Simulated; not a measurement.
## K2TiAgC6N6: band-structure calculation (part 1 of 2)

- system: K2TiAgC6N6 (Fm-3m, 16 atoms in the cell)
- method: DFT PBE, scalar-relativistic, plane waves, PAW, spin-polarised

The structure was made by a generator, so it may or may not be a known phase. Figures and captions count atoms from 1; the log counts them from 0 in places.

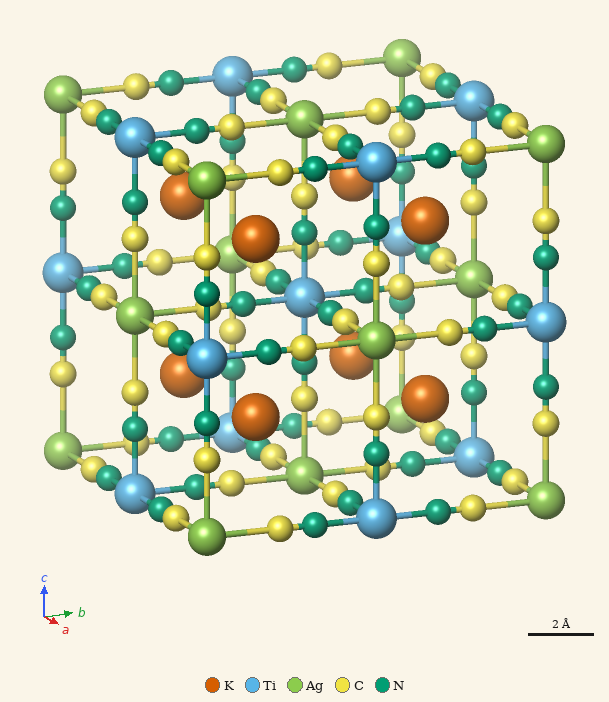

**Figure 1.** The structure as given in the input (ball-and-stick view of the cell 4 times as large as that of the calculation, set on its symmetry axes, seen slightly off an axis).

**Summary**

- outcome: converged
- space group (tolerance 0.01 Å): Fm-3m (225)
- electrons treated: 103
- free energy: −16973.2999 eV
- Fermi energy: 2.538 eV
- gap on the k-point mesh: none (metallic)
- net moment of the cell: 1.00 μB
- integrated absolute moment: 1.20 μB
- pressure: 0.02 GPa
- largest force (length of the vector): 0.002 eV/Å
- hardware: 1 thread of Arm Neoverse V2, 24 GiB of memory available, shared host
- wall time: 4.8 min
- peak memory: 2.1 GiB

Warnings of the run: the state was not tested for a lower one.

**Input**
```yaml
crystal:
  lattice:
    - [0.0, 5.7320890624, 5.7320890624]
    - [5.7320890624, 0.0, 5.7320890624]
    - [5.7320890624, 5.7320890624, 0.0]
  atoms:
    - { symbol: K, position: [0.25, 0.25, 0.25] }
    - { symbol: K, position: [0.75, 0.75, 0.75] }
    - { symbol: Ti, position: [0.5, 0.5, 0.5], spin: 0.64 }
    - { symbol: Ag, position: [0.0, 0.0, 0.0] }
    - { symbol: C, position: [0.7844502481, 0.2155497519, 0.2155497519] }
    - { symbol: C, position: [0.2155497519, 0.7844502481, 0.2155497519] }
    - { symbol: C, position: [0.2155497519, 0.2155497519, 0.7844502481] }
    - { symbol: C, position: [0.2155497519, 0.7844502481, 0.7844502481] }
    - { symbol: C, position: [0.7844502481, 0.2155497519, 0.7844502481] }
    - { symbol: C, position: [0.7844502481, 0.7844502481, 0.2155497519] }
    - { symbol: "N", position: [0.6816209408, 0.3183790592, 0.3183790592] }
    - { symbol: "N", position: [0.3183790592, 0.6816209408, 0.3183790592] }
    - { symbol: "N", position: [0.3183790592, 0.3183790592, 0.6816209408] }
    - { symbol: "N", position: [0.3183790592, 0.6816209408, 0.6816209408] }
    - { symbol: "N", position: [0.6816209408, 0.3183790592, 0.6816209408] }
    - { symbol: "N", position: [0.6816209408, 0.6816209408, 0.3183790592] }
basis:
  ecutwfc: 420
kpoints:
  mp_grid: { grid: [6, 6, 6] }
  band_path:
    path:
      - [[0.0, 0.0, 0.0], [0.5, 0.0, 0.5], [0.625, 0.25, 0.625]]
      - [[0.375, 0.375, 0.75], [0.0, 0.0, 0.0], [0.5, 0.5, 0.5], [0.5, 0.25, 0.75], [0.5, 0.0, 0.5]]
    npoints: 10
hamiltonian:
  xc: pbe
scf:
  occupations: { method: gaussian, width: 0.1 }
  n_extra_bands: 40
output:
  forces: true
  stress: true
  eigenvalues: true
  populations: true
  dos: { projected: true, de: 0.02, nscf_kmesh: { grid: [8, 8, 8] } }
  bader: false
  write_density: true
  write_potential: true
  elf: true
  volumetric_format: npy
magnetization:
  spin_polarized: true
checkpoint:
  read: start.run
  write: ck
  compress: false
  write_wavefunctions: false
  write_every: 100000
```

Launch command:
```bash
dft run input.yaml --threads 1 --pin off --max-ram 2560MiB --backend cpu --events-out ev --progress --plain --runs-dir out
```

**The program's output**
```
scf.n_extra_bands = 40 over 52 filled bands (N_el = 103.0): the run solves 92 bands
Engine: dft, aarch64-unknown-linux-gnu
Pseudopotentials: kind: paw
Pseudopotential: K, paw, valence charge 9, recommended cutoff 420 eV (normal), K.paw
Pseudopotential: Ti, paw, valence charge 12, recommended cutoff 420 eV (normal), Ti.paw
Pseudopotential: Ag, paw, valence charge 19, recommended cutoff 420 eV (normal), Ag.paw
Pseudopotential: C, paw, valence charge 4, recommended cutoff 420 eV (normal), C.paw
Pseudopotential: N, paw, valence charge 5, recommended cutoff 420 eV (normal), N.paw
Functional definition: PBE
  parameter kappa = 0.804
  parameter beta = 0.06672455060314922
  exchange = pbe_x(kappa = kappa, mu = beta*pi^2/3)
  correlation = pbe_c(beta = beta)
Crystal: 16 atoms, lattice volume = 376.677 Å³
Basis set: ecut = 420 eV, 7391 PW (Γ), exchange–correlation on 120×120×120 points (8 copies of the dense FFT grid, shifted against one another)
Bands: 92, of which v1, the nominal top of the filled ones, is band 52 counted from 1 (51 counted from 0)
Symmetry: 48 space group operations
Space group: Fm-3m (ITA 225), of the structure as read, at distance tolerance 7.2e-5 Å
Magnetic group: BNS 225.116 (UNI 1618), of the structure as read, at distance tolerance 7.2e-5 Å
k-points: 16 of 216
Non-local potential: K, projectors of the file, l = 0: 3, l = 1: 2, l = 2: 2
Non-local potential: Ti, projectors of the file, l = 0: 3, l = 1: 2, l = 2: 3, l = 3: 1
Non-local potential: Ag, projectors of the file, l = 0: 3, l = 1: 2, l = 2: 2, l = 3: 1
Non-local potential: C, projectors of the file, l = 0: 2, l = 1: 2, l = 2: 1
Non-local potential: N, projectors of the file, l = 0: 2, l = 1: 2, l = 2: 1
PAW form: soft (Blöchl's): semilocal exchange-correlation on the pseudo side does not see the compensation charge
PAW one-centre angular grid: K, 110 points (default); XC on 64 Gauss nodes
PAW one-centre angular grid: Ti, 590 points (default); XC on 64 Gauss nodes
PAW one-centre angular grid: Ag, 590 points (default); XC on 64 Gauss nodes
PAW one-centre angular grid: C, 110 points (default); XC on 64 Gauss nodes
PAW one-centre angular grid: N, 110 points (default); XC on 64 Gauss nodes
Initial density: read from a saved state, or passed on in memory by an earlier SCF of this step, an earlier step, the calling program or the single point that the run made first
Starting moments: Σ|m| = 0.64 μB on 1 of 16 sites; this step starts from the density that it was given
Initial wavefunctions: pseudopotential atomic-orbital guess
Functional: x = pbe(κ = 0.804, μ = 0.2195149727645171), c = pbe(β = 0.06672455060314922)
iter 1 solved again at ethr=6.81e-8 eV; its pass at ethr=3.10e-3 eV (dr2=7.02e-5 eV) is discarded
SCF iter   1: F=—  HF=-16973.299851 eV  |F-HF|=—  |Δ(HF+E_count)|=         —  Δρ=3.85e-7 (↑3.85e-7 ↓3.12e-7)  dr2=1.45e-9  dr2_m=1.06e-11  M=1.000 μB ∫|m|=1.200 μB  β_m=0.30  ethr=6.81e-8  ⟨swp⟩=10.1  Hψ=24000  notcnv=0  defer=11
eigensolver tolerance schedule: the retry pair's looser diagonalisation over-reported the residual by 48250.93 of it (diagonalisation noise at an unbounded share of the residual, at the tolerance the schedule requests for it); recorded, not acted on — ethr = c·dr2/N_el stays at c = 1.0e-1
preconditioner: auto → none  [metal: Δε(μ)=0.004 eV  Ē_g=13.280 eV  σ=0.100 eV  W_gap=0.02  n_scr=64 (ndim 8)  ℏωp=17.4 eV  f_vac=0.309  D(μ)=13.09/eV (n_scr^D=112)]
SCF iter   2: F=-16973.299853 eV  HF=-16973.299853 eV  |F-HF|=9.17e-10  |Δ(HF+E_count)|=   2.04e-6  Δρ=2.82e-7 (↑2.82e-7 ↓2.35e-7)  dr2=1.16e-9  dr2_m=7.94e-12  M=1.000 μB ∫|m|=1.200 μB  ethr=1.41e-12  ⟨swp⟩=19.2  Hψ=22879  notcnv=0
SCF 1 converged in 2 iterations: F = -16973.299853 eV  dr2 = 1.16e-9
  greatest PAW one-centre occupation: 1.000 electrons in one spin orbital (limit 2), on the Ag atom at site 3 (counted from 0), in its partial waves of l = 0
NSCF: frozen V_eff on 62 k-points
NSCF: frozen V_eff on 29 k-points
SCF converged after 2 iterations
Magnetization: 1.0000 μB (52.0000 up, 51.0000 down)
Absolute magnetization: 1.2000 μB (∫|ρ↑−ρ↓|, with the PAW one-centre terms)
Spin contamination: 0.0042 ħ² per cell (⟨S²⟩ above its minimum at these occupations)
Per-site moments (μB) at R_I (Å): [(0.0017161152131200698, 1.6798630420078273), (0.0017161152131201388, 1.6798630420078273), (0.5804362100035806, 0.8588806118165443), (0.008680979652787812, 1.0193290595969444), (0.009292497220047187, 0.48627706682651123), (0.00929249722004717, 0.48627706682651123), (0.009292497220047184, 0.48627706682651123), (0.00929249722004718, 0.48627706682651106), (0.009292497220047161, 0.48627706682651106), (0.009292497220047179, 0.48627706682651106), (-0.008328722401276668, 0.48627706682651123), (-0.00832872240127671, 0.48627706682651123), (-0.008328722401276708, 0.48627706682651123), (-0.008328722401276667, 0.48627706682651106), (-0.0083287224012767, 0.48627706682651106), (-0.008328722401276693, 0.48627706682651106)]
Free energy (F): -16973.299853 eV
Harris-Foulkes:  -16973.299853 eV  (|F-HF|=9.17e-10)
Internal energy: -16973.234384 eV  (E = F + TS)
E sigma→0 (E₀):  -16973.267118 eV
Entropy (-TS):   -0.065469 eV (-4.092 meV/atom)
Fermi energy:    2.538167 eV
--- Per-component energies (eV) ---
  E_band       = -1361.470809
  E_kinetic    = 2578.485904
  E_local      = -11317.101069  (includes V_loc(G=0)·N_el)
  E_nonlocal   = 567.975670
  E_hartree    = 4536.380149
  E_xc         = -1180.047109
  E_vxc        = -1471.295398  (∫ρ·V_xc dr)
  E_paw        = -7871.079084  (= ΣΔE_a)
  E_vpaw       = -792.296438  (= ΣTr[D̂ρ^β])
  E_aug_tail   = 0.001039  (compensation charges beyond the density's cutoff)
  E_ewald      = -4287.849885
  E_smearing   = -0.065469  (= −TS)
  E_closure    = 0.000000  (closes the sum)
  Σ components = -16973.299853   (vs F -16973.299853, Δ=0.00e0)
--- Forces (eV/Å), atoms counted from 1 ---
  atom   1  K      0.00000000     0.00000000    -0.00000000
  atom   2  K      0.00000000    -0.00000000    -0.00000000
  atom   3  Ti     0.00000000    -0.00000000     0.00000000
  atom   4  Ag     0.00000000    -0.00000000    -0.00000000
  atom   5  C      0.00026643     0.00000000     0.00000000
  atom   6  C     -0.00000000     0.00026643    -0.00000000
  atom   7  C     -0.00000000     0.00000000     0.00026643
  atom   8  C     -0.00026643    -0.00000000    -0.00000000
  atom   9  C      0.00000000    -0.00026643    -0.00000000
  atom  10  C      0.00000000     0.00000000    -0.00026643
  atom  11  N     -0.00215150    -0.00000000    -0.00000000
  atom  12  N     -0.00000000    -0.00215150    -0.00000000
  atom  13  N      0.00000000    -0.00000000    -0.00215150
  atom  14  N      0.00215150    -0.00000000     0.00000000
  atom  15  N     -0.00000000     0.00215150     0.00000000
  atom  16  N      0.00000000    -0.00000000     0.00215150
  max |Σ_I F_I| component: 4.34e-18 eV/Å
--- Stress (GPa, compression-positive) ---
        0.015995       0.000000       0.000000
       -0.000000       0.015995      -0.000000
        0.000000       0.000000       0.015995
  P = ⅓ Tr σ = 0.0160 GPa (0.160 kbar)
--- Band table (eV; the first three rows and the last of 32) ---
  k-point 0 ↑: bands = ["-87.4285", "-55.8397", "-50.9431", "-50.9431", "-50.9431", "-32.0908", "-32.0908", "-32.0908", "-29.4572", "-29.4571", "-15.9181", "-15.7266", "-15.7266", "-15.7266", "-15.7118", "-15.7118", "-12.8998", "-12.8998", "-12.8998", "-12.8974", "-12.8974", "-12.8974", "-6.2902", "-5.1635", "-5.1635", "-4.7373", "-4.7373", "-4.7373", "-2.8851", "-2.8207", "-2.8207", "-2.8207", "-1.9551", "-1.9551", "-1.9485", "-1.9485", "-1.9485", "-1.8307", "-1.8307", "-1.8307", "-1.4396", "-1.4396", "-1.4396", "-1.1094", "-1.1094", "-1.1094", "0.0221", "0.0221", "0.0221", "2.1139", "2.1139", "2.5151", "2.5151", "2.5151", "4.5204", "5.7204", "5.7204", "5.7204", "5.9263", "5.9404", "5.9404", "6.1244", "6.1244", "6.1244", "6.6357", "6.6357", "6.6357", "7.0264", "7.0264", "7.6543", "7.6543", "7.6543", "8.0194", "8.0194", "8.0194", "8.0210", "8.0210", "8.0210", "8.5333", "8.5333", "8.5932", "8.5932", "8.5932", "8.9483", "9.5763", "9.5763", "9.5763", "11.6979", "11.6979", "12.6778", "12.6778", "12.6778"]
```
